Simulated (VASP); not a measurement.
# Band-edge properties of CdBr2, part 7 of 8

The runs below take CdBr2 at its given cell and follow the band edges through several levels. The cell is generated by rule, not measured, and may not be a known phase.

VASP 6.6.1, plane waves and PAW; the level of theory is named at each step.

So far, least gap on mesh and path (eV): step 3 (bands on a dense mesh, PBE) 0.250; step 5 (bands with spin-orbit coupling, PBE, spin-orbit coupling) 0.230; step 8 (bands on the mesh of the strain series, PBE) 0.249; step 10 (bands of the strained cell, strain hydrostatic -0.5 %, PBE) 0.285.

### Step 14. Bands of the strained cell, strain along x -0.5 %

Level of this step: PBE; plane waves and PAW (Cd, Br); invented cell (VASP).

The input, INCAR:

```
SYSTEM = CdBr2
PREC = Accurate
ENCUT = 400
EDIFF = 1E-06
NELM = 100
ISMEAR = 0
SIGMA = 0.02
LREAL = .FALSE.
ALGO = Normal
GGA = PE
NBANDS = 26
LORBIT = 11
LWAVE = .FALSE.
LCHARG = .FALSE.
KPAR = 4
ISIF = 2
```

The input, POSCAR:

```
CdBr2
1.0
    0.0000000000      3.4945900000      3.4945900000
    3.4771170500      0.0000000000      3.4945900000
    3.4771170500      3.4945900000      0.0000000000
Cd Br
1 2
Direct
    0.0000000000      0.0000000000      0.0000000000
    0.2500000000      0.2500000000      0.2500000000
    0.7500000000      0.7500000000      0.7500000000
```

The input, KPOINTS:

```
Automatic mesh
0
Gamma
8 8 8
0 0 0
```

The input, KPOINTS_OPT:

```
Line mode
16
Line-mode
Reciprocal
  0.00000000   0.00000000   0.00000000 GAMMA
  0.50000000   0.00000000   0.50000000 X

  0.50000000   0.00000000   0.50000000 X
  0.75251888   0.25251888   0.50000000 Y

  0.75251888   0.25251888   0.50000000 Y
  0.75251888   0.37625944   0.37625944 S

  0.75251888   0.37625944   0.37625944 S
  0.00000000   0.00000000   0.00000000 GAMMA

  0.00000000   0.00000000   0.00000000 GAMMA
  0.00000000  -0.50000000  -0.50000000 Z

  0.00000000  -0.50000000  -0.50000000 Z
  0.24748112  -0.37625944  -0.37625944 S1

  0.24748112  -0.37625944  -0.37625944 S1
  0.50000000   0.00000000   0.00000000 N

  0.50000000   0.00000000   0.00000000 N
  0.50000000  -0.25000000   0.25000000 P

  0.50000000  -0.25000000   0.25000000 P
  0.24748112  -0.50000000  -0.25251888 Y1

  0.24748112  -0.50000000  -0.25251888 Y1
  0.00000000  -0.50000000  -0.50000000 Z

  0.50000000   0.00000000   0.50000000 X
  0.50000000  -0.25000000   0.25000000 P
```

Potentials, in the order of the species: Cd and Br (PBE family, release 64).

Started as:

```sh
$ mpirun -np 4 vasp_std
```

The log of the run:

```text
[... set-up lines as in an earlier step ...]
 entering main loop
       N       E                     dE             d eps       ncg     rms          rms(c)
DAV:   1     0.149842427977E+03    0.14984E+03   -0.10443E+04  3172   0.721E+02
DAV:   2     0.216063318920E+01   -0.14768E+03   -0.14076E+03  3748   0.201E+02
DAV:   3    -0.643786346444E+01   -0.85985E+01   -0.85602E+01  3712   0.491E+01
DAV:   4    -0.648927583511E+01   -0.51412E-01   -0.51403E-01  3576   0.393E+00
[...]
DAV:  11    -0.576488646683E+01   -0.24769E-04   -0.59816E-05  3398   0.512E-02    0.130E-02
DAV:  12    -0.576488348700E+01    0.29798E-05   -0.10425E-05  3504   0.207E-02    0.617E-03
DAV:  13    -0.576488330797E+01    0.17904E-06   -0.73766E-07  2818   0.496E-03
   1 F= -.57648833E+01 E0= -.57648833E+01  d E =-.195756E-18
 Start KPOINTS_OPT (optional k-point list driver)
k-point batch [1-59\176]
       N       E                     dE             ncg
DAV:   1     0.111291092149E+04   -0.31836E+05     3164
DAV:   2    -0.748460925063E+04   -0.85975E+04     3712
DAV:   3    -0.797694673915E+04   -0.49234E+03     3696
DAV:   4    -0.797979457763E+04   -0.28478E+01     3592
DAV:   5    -0.797981262552E+04   -0.18048E-01     3708
DAV:   6    -0.797981282871E+04   -0.20318E-03     3672
DAV:   7    -0.797981283136E+04   -0.26565E-05     2970
DAV:   8    -0.797981283160E+04   -0.23360E-06     2550
[...]
k-point batch [119-176\176]
       N       E                     dE             ncg
DAV:   1     0.150436772273E+04   -0.37897E+05     3120
DAV:   2    -0.691811110575E+04   -0.84225E+04     3694
DAV:   3    -0.739880229013E+04   -0.48069E+03     3572
DAV:   4    -0.740164228485E+04   -0.28400E+01     3486
DAV:   5    -0.740166018082E+04   -0.17896E-01     3472
DAV:   6    -0.740166038650E+04   -0.20568E-03     3598
DAV:   7    -0.740166038922E+04   -0.27246E-05     2776
DAV:   8    -0.740166038948E+04   -0.25384E-06     2408
```

It took 69 s on 4 MPI ranks of AMD EPYC 7R43, shared host; peak memory 0.93 GiB; 4.5 min of CPU time.

Parts of OUTCAR (step 14):

```text
  Total        0.3655989      0.1390738      0.1390738      0.0000000      0.0000000     -0.0000000
  in kB        6.8972138      2.6236998      2.6236998      0.0000000      0.0000000     -0.0000000
  external PRESSURE =       4.0482045 kB  Pullay stress =       0.0000000 kB

 POSITION                                       TOTAL-FORCE (eV/Angst)
 -----------------------------------------------------------------------------------
      0.00000      0.00000      0.00000         0.000000      0.000000      0.000000
      1.73856      1.74730      1.74730        -0.000000      0.000000     -0.000000
      5.21568      5.24188      5.24188        -0.000000     -0.000000      0.000000
 -----------------------------------------------------------------------------------
    total drift:                                0.000000     -0.000000      0.000000

  FREE ENERGIE OF THE ION-ELECTRON SYSTEM (eV)
  ---------------------------------------------------
  free  energy   TOTEN  =        -5.7648833080 eV

  energy  without entropy=       -5.7648833080  energy(sigma->0) =       -5.76488331

[... 1 part as in an earlier step ...]

[... 2 further parts left out ...]
[key lines of the parts left out:]
E-fermi :   0.9088
```

The run ends at a pressure of 0.40 GPa.

### Step 15. Strained cell, atoms relaxed, strain along x 0.5 %

INCAR: that of step 14 with these lines changed.

```diff
@@ -10,3 +10,3 @@
 GGA = PE
-NBANDS = 26
+NBANDS = 19
 LORBIT = 11
@@ -15,2 +15,5 @@
 KPAR = 4
+IBRION = 2
+NSW = 30
 ISIF = 2
+EDIFFG = -0.003
```

The input, POSCAR:

```
CdBr2
1.0
    0.0000000000      3.4945900000      3.4945900000
    3.5120629500      0.0000000000      3.4945900000
    3.5120629500      3.4945900000      0.0000000000
Cd Br
1 2
Direct
    0.0000000000      0.0000000000      0.0000000000
    0.2500000000      0.2500000000      0.2500000000
    0.7500000000      0.7500000000      0.7500000000
```

KPOINTS is that of step 14.

Started as:

```sh
$ mpirun -np 4 vasp_std
```

The log of the run:

```text
[... set-up lines as in an earlier step ...]
 entering main loop
       N       E                     dE             d eps       ncg     rms          rms(c)
DAV:   1     0.154581121702E+03    0.15458E+03   -0.10880E+04  2306   0.984E+02
DAV:   2     0.315962989355E+01   -0.15142E+03   -0.14703E+03  2712   0.256E+02
DAV:   3    -0.642391629973E+01   -0.95835E+01   -0.95516E+01  2541   0.642E+01
DAV:   4    -0.650171160587E+01   -0.77795E-01   -0.77776E-01  2575   0.601E+00
[...]
DAV:  11    -0.576751811981E+01   -0.25749E-04   -0.17480E-04  2439   0.121E-01    0.200E-02
DAV:  12    -0.576751072950E+01    0.73903E-05   -0.31327E-05  2430   0.484E-02    0.677E-03
DAV:  13    -0.576751071843E+01    0.11070E-07   -0.11904E-06  2004   0.858E-03
   1 F= -.57675107E+01 E0= -.57675107E+01  d E =-.576751E+01
[...]
reached required accuracy - stopping structural energy minimisation
```

The job ended after 15 s (4 MPI ranks; peak memory 0.7 GiB).

Parts of OUTCAR (step 15):

```text
  Total       -0.1494076      0.0713674      0.0713674      0.0000000      0.0000000      0.0000000
  in kB       -2.7906068      1.3329868      1.3329868      0.0000000      0.0000000      0.0000000
  external PRESSURE =      -0.0415444 kB  Pullay stress =       0.0000000 kB

 POSITION                                       TOTAL-FORCE (eV/Angst)
 -----------------------------------------------------------------------------------
      0.00000      0.00000      0.00000         0.000000     -0.000000     -0.000000
      1.75603      1.74730      1.74730        -0.000000      0.000000     -0.000000
      5.26809      5.24188      5.24188         0.000000     -0.000000      0.000000
 -----------------------------------------------------------------------------------
    total drift:                                0.000000     -0.000000      0.000000

  FREE ENERGIE OF THE ION-ELECTRON SYSTEM (eV)
  ---------------------------------------------------
  free  energy   TOTEN  =        -5.7675107184 eV

  energy  without entropy=       -5.7675107184  energy(sigma->0) =       -5.76751072

[... 2 parts as in an earlier step ...]

[... 2 further parts left out ...]
[key lines of the parts left out:]
E-fermi :   0.7976
```

The forces vanish from the start, and no atom moves.

### Step 16. Bands of the strained cell, strain along x 0.5 %

INCAR: that of step 15 with these lines changed.

```diff
@@ -10,3 +10,3 @@
 GGA = PE
-NBANDS = 19
+NBANDS = 26
 LORBIT = 11
@@ -15,5 +15,2 @@
 KPAR = 4
-IBRION = 2
-NSW = 30
 ISIF = 2
-EDIFFG = -0.003
```

POSCAR is that of step 15.

KPOINTS is that of step 15.

The input, KPOINTS_OPT:

```
Line mode
16
Line-mode
Reciprocal
  0.00000000   0.00000000   0.00000000 GAMMA
 -0.50000000  -0.50000000   0.00000000 X

 -0.50000000  -0.50000000   0.00000000 X
 -0.74751863  -0.50000000  -0.24751863 Y

 -0.74751863  -0.50000000  -0.24751863 Y
 -0.74751863  -0.37375931  -0.37375931 S

 -0.74751863  -0.37375931  -0.37375931 S
  0.00000000   0.00000000   0.00000000 GAMMA

  0.00000000   0.00000000   0.00000000 GAMMA
  0.00000000   0.50000000   0.50000000 Z

  0.00000000   0.50000000   0.50000000 Z
 -0.25248137   0.37375931   0.37375931 S1

 -0.25248137   0.37375931   0.37375931 S1
 -0.50000000   0.00000000   0.00000000 N

 -0.50000000   0.00000000   0.00000000 N
 -0.50000000  -0.25000000   0.25000000 P

 -0.50000000  -0.25000000   0.25000000 P
 -0.25248137   0.24751863   0.50000000 Y1

 -0.25248137   0.24751863   0.50000000 Y1
  0.00000000   0.50000000   0.50000000 Z

 -0.50000000  -0.50000000   0.00000000 X
 -0.50000000  -0.25000000   0.25000000 P
```

Started as:

```sh
$ mpirun -np 4 vasp_std
```

The log of the run:

```text
[... set-up lines as in an earlier step ...]
 entering main loop
       N       E                     dE             d eps       ncg     rms          rms(c)
DAV:   1     0.150458768067E+03    0.15046E+03   -0.10443E+04  3164   0.717E+02
DAV:   2     0.233888616891E+01   -0.14812E+03   -0.14087E+03  3734   0.202E+02
DAV:   3    -0.645002710503E+01   -0.87889E+01   -0.87523E+01  3744   0.494E+01
DAV:   4    -0.650194608392E+01   -0.51919E-01   -0.51910E-01  3632   0.394E+00
[...]
DAV:  11    -0.576751388574E+01   -0.25758E-04   -0.61574E-05  3380   0.515E-02    0.127E-02
DAV:  12    -0.576751083032E+01    0.30554E-05   -0.99936E-06  3554   0.198E-02    0.607E-03
DAV:  13    -0.576751065687E+01    0.17345E-06   -0.69630E-07  2828   0.474E-03
   1 F= -.57675107E+01 E0= -.57675107E+01  d E =-.140680E-11
 Start KPOINTS_OPT (optional k-point list driver)
k-point batch [1-59\176]
       N       E                     dE             ncg
DAV:   1     0.100634265393E+04   -0.31390E+05     3140
DAV:   2    -0.757785661656E+04   -0.85842E+04     3742
DAV:   3    -0.807589025491E+04   -0.49803E+03     3704
DAV:   4    -0.807887497740E+04   -0.29847E+01     3586
DAV:   5    -0.807889354776E+04   -0.18570E-01     3670
DAV:   6    -0.807889375783E+04   -0.21007E-03     3658
DAV:   7    -0.807889376066E+04   -0.28235E-05     3060
DAV:   8    -0.807889376087E+04   -0.21773E-06     2502
[...]
k-point batch [119-176\176]
       N       E                     dE             ncg
DAV:   1     0.158966269625E+04   -0.38444E+05     3104
DAV:   2    -0.690405406023E+04   -0.84937E+04     3680
DAV:   3    -0.739123345808E+04   -0.48718E+03     3638
DAV:   4    -0.739407568226E+04   -0.28422E+01     3430
DAV:   5    -0.739409357084E+04   -0.17889E-01     3544
DAV:   6    -0.739409377623E+04   -0.20539E-03     3530
DAV:   7    -0.739409377895E+04   -0.27268E-05     2816
DAV:   8    -0.739409377920E+04   -0.24972E-06     2360
```

Elapsed: 55 s, on 4 MPI ranks; peak memory 0.97 GiB.

From OUTCAR (step 16):

```text
  Total       -0.1488550      0.0719478      0.0719478     -0.0000000      0.0000000     -0.0000000
  in kB       -2.7802846      1.3438278      1.3438278     -0.0000000      0.0000000     -0.0000000
  external PRESSURE =      -0.0308764 kB  Pullay stress =       0.0000000 kB

 POSITION                                       TOTAL-FORCE (eV/Angst)
 -----------------------------------------------------------------------------------
      0.00000      0.00000      0.00000        -0.000000      0.000000     -0.000000
      1.75603      1.74730      1.74730         0.000000     -0.000000     -0.000000
      5.26809      5.24188      5.24188         0.000000      0.000000      0.000000
 -----------------------------------------------------------------------------------
    total drift:                                0.000000     -0.000000      0.000000

  FREE ENERGIE OF THE ION-ELECTRON SYSTEM (eV)
  ---------------------------------------------------
  free  energy   TOTEN  =        -5.7675106569 eV

  energy  without entropy=       -5.7675106569  energy(sigma->0) =       -5.76751066

[... 2 parts as in an earlier step ...]

[... 1 further part left out ...]
[key lines of the parts left out:]
E-fermi :   0.7801
```

The electronic bands at the labelled points (eV, zero at the valence-band top; v1 is the highest filled band, c1 the lowest empty one):

| point | v4 | v3 | v2 | v1 | c1 | c2 | c3 | c4 |
| --- | --- | --- | --- | --- | --- | --- | --- | --- |
| Γ | -2.06 | -0.93 | -0.87 | -0.87 | 0.23 | 4.75 | 4.75 | 4.75 |
| X | -3.32 | -0.20 | -0.16 | 0.00 | 1.84 | 5.11 | 7.91 | 8.35 |
| Y | -2.04 | -1.98 | -0.17 | -0.04 | 2.43 | 6.40 | 6.76 | 6.83 |
| S | -3.03 | -0.97 | -0.56 | -0.10 | 2.35 | 6.30 | 6.92 | 7.62 |
| Γ | -2.06 | -0.93 | -0.87 | -0.87 | 0.23 | 4.75 | 4.75 | 4.75 |
| Z | -3.33 | -0.17 | -0.17 | -0.04 | 1.87 | 5.13 | 7.90 | 8.36 |
| S1 | -3.03 | -0.97 | -0.56 | -0.10 | 2.35 | 6.30 | 6.92 | 7.62 |
| N | -2.14 | -2.13 | -1.51 | -1.51 | 2.87 | 6.79 | 6.79 | 6.88 |
| P | -2.02 | -2.02 | -0.15 | -0.02 | 2.40 | 6.36 | 6.81 | 6.81 |
| Y1 | -2.04 | -1.98 | -0.17 | -0.04 | 2.43 | 6.40 | 6.76 | 6.83 |
| Z | -3.33 | -0.17 | -0.17 | -0.04 | 1.87 | 5.13 | 7.90 | 8.36 |
| jump to X | -3.32 | -0.20 | -0.16 | 0.00 | 1.84 | 5.11 | 7.91 | 8.35 |
| P | -2.02 | -2.02 | -0.15 | -0.02 | 2.40 | 6.36 | 6.81 | 6.81 |

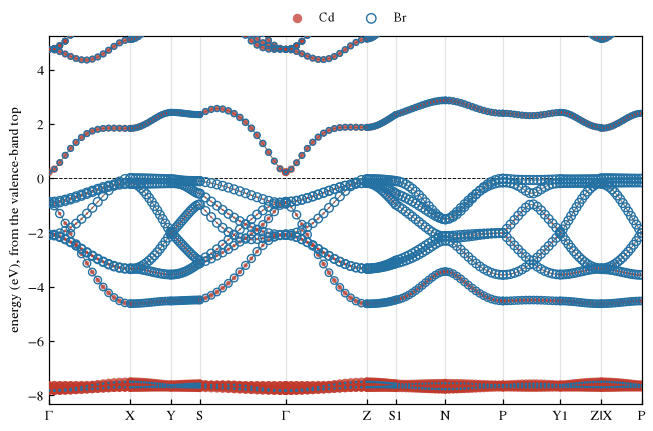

Electronic bands along the path; dots are coloured as in the legend, and their area grows with the weight.

On this path the gap is indirect, 0.23 eV, with the valence top at X and the conduction bottom at Γ. The least direct gap is 1.10 eV.

### Step 17. Deformation of the gap

This step: gap under strain, PBE; plane waves and PAW; invented cell (VASP 6.6.1).

The slopes are differences of the gaps above.

Derived from the runs above.

Linear strain along the axis, or along all three; slopes differ where strain splits an edge or moves it to another point. Gap under strain:

| strain | gap at -0.5 % (eV) | gap unstrained (eV) | gap at +0.5 % (eV) | slope under compression (eV per unit strain) | slope under tension (eV per unit strain) |
| --- | --- | --- | --- | --- | --- |
| hydrostatic | 0.2846 | 0.2495 | 0.2156 | -7.02 | -6.78 |
| along x | 0.2355 | 0.2495 | 0.2254 | 2.8 | -4.82 |

### Step 18. Orbitals for bands with HSE06

This step: PBE; plane waves and PAW (Cd, Br); invented cell (VASP 6.6.1).

The hybrid starts from PBE orbitals, which saves many expensive cycles.

The input, INCAR:

```
SYSTEM = CdBr2
PREC = Accurate
ENCUT = 400
EDIFF = 1E-05
NELM = 100
ISMEAR = 0
SIGMA = 0.02
LREAL = .FALSE.
ALGO = Normal
GGA = PE
NBANDS = 19
LORBIT = 11
LWAVE = .TRUE.
LCHARG = .FALSE.
KPAR = 4
```

The input, POSCAR:

```
CdBr2
1.0
    0.0000000000      3.4945900000      3.4945900000
    3.4945900000      0.0000000000      3.4945900000
    3.4945900000      3.4945900000      0.0000000000
Cd Br
1 2
Direct
    0.0000000000      0.0000000000      0.0000000000
    0.2500000000      0.2500000000      0.2500000000
    0.7500000000      0.7500000000      0.7500000000
```

The input, KPOINTS:

```
Automatic mesh
0
Gamma
4 4 4
0 0 0
```

Started as:

```sh
$ mpirun -np 4 vasp_std
```

The log of the run:

```text
[... set-up lines as in an earlier step ...]
 entering main loop
       N       E                     dE             d eps       ncg     rms          rms(c)
DAV:   1     0.154990623230E+03    0.15499E+03   -0.10730E+04   304   0.983E+02
DAV:   2     0.337976287657E+01   -0.15161E+03   -0.14626E+03   374   0.251E+02
DAV:   3    -0.641664194222E+01   -0.97964E+01   -0.97686E+01   340   0.642E+01
DAV:   4    -0.649375238413E+01   -0.77110E-01   -0.77100E-01   361   0.596E+00
DAV:   5    -0.649421793184E+01   -0.46555E-03   -0.46554E-03   347   0.444E-01    0.593E+00
DAV:   6    -0.583389414053E+01    0.66032E+00   -0.10042E+00   323   0.103E+01    0.468E+00
DAV:   7    -0.576158161239E+01    0.72313E-01   -0.30809E-01   328   0.364E+00    0.224E+00
DAV:   8    -0.575963103688E+01    0.19506E-02   -0.34308E-02   330   0.199E+00    0.393E-01
DAV:   9    -0.575944810799E+01    0.18293E-03   -0.49379E-03   325   0.727E-01    0.128E-01
DAV:  10    -0.575940666458E+01    0.41443E-04   -0.59249E-04   334   0.253E-01    0.481E-02
DAV:  11    -0.575943407523E+01   -0.27411E-04   -0.15293E-04   333   0.116E-01    0.185E-02
DAV:  12    -0.575942703807E+01    0.70372E-05   -0.27995E-05   266   0.480E-02
   1 F= -.57594270E+01 E0= -.57594270E+01  d E =-.100284E-17
 writing wavefunctions
```

Run time: 5.8 s. Hardware: 4 MPI ranks; peak memory 0.57 GiB; 20 s of CPU time.

OUTCAR, selected parts (step 18):

```text
   k-points           NKPTS =      8   k-points in BZ     NKDIM =      8   number of bands    NBANDS=     19

   NELECT =      26.0000    total number of electrons

 E-fermi :   0.8590

 k-point     1 :       0.0000    0.0000    0.0000
  band No.  band energies     occupation
    ...
      9      -1.3528      2.00000
     10      -1.3528      2.00000
     11      -0.1552      2.00000
     12      -0.1552      2.00000
     13      -0.1552      2.00000
     14       0.9736      0.00000
     15       5.4797      0.00000
     16       5.4797      0.00000
     17       5.4797      0.00000
     18       8.8689      0.00000
    ...

  Total        0.1005071      0.1005071      0.1005071      0.0000000      0.0000000      0.0000000
  in kB        1.8866387      1.8866387      1.8866387      0.0000000      0.0000000      0.0000000
  external PRESSURE =       1.8866387 kB  Pullay stress =       0.0000000 kB

 POSITION                                       TOTAL-FORCE (eV/Angst)
 -----------------------------------------------------------------------------------
      0.00000      0.00000      0.00000         0.000000      0.000000      0.000000
      1.74730      1.74730      1.74730        -0.000000     -0.000000     -0.000000
      5.24188      5.24188      5.24188         0.000000      0.000000      0.000000
 -----------------------------------------------------------------------------------
    total drift:                                0.000000     -0.000000      0.000000

  FREE ENERGIE OF THE ION-ELECTRON SYSTEM (eV)
  ---------------------------------------------------
  free  energy   TOTEN  =        -5.7594270381 eV

  energy  without entropy=       -5.7594270381  energy(sigma->0) =       -5.75942704

[... 6 parts as in an earlier step ...]

[... 10 further parts left out ...]
```

A gap read on the k-mesh alone can miss the band edges.

This step gave:

| Item | Value |
| --- | --- |
| SCF cycles | 12 |
| bands | 19 |
| irreducible k-points | 8 |
| symmetry operations | 48 |
| free energy (TOTEN) | -5.759 eV |
| Fermi energy | 0.859 eV |
| pressure | 0.1887 GPa |
| gap on the k-mesh | 0.2421 eV |
| least direct gap on the k-mesh | 1.129 eV |

(Part 7 of 8 ends here.)

[Lines on the potential files, build, host, timing and source positions are cut from VASP's logs without a mark.]

[Logs are printed without paths, hosts, clocks, repeated set-up lines and the standing remarks that a program may print on its own settings, such as how far it seeks lower states.]

[Hosts, paths, dates, database ids (printed as entryN), source tags and the programs' standing remarks are cut or masked in the printed files.]

[In band tables of VASP the shares of atoms and orbitals are scaled to a sum of 1 inside the atoms' spheres.]
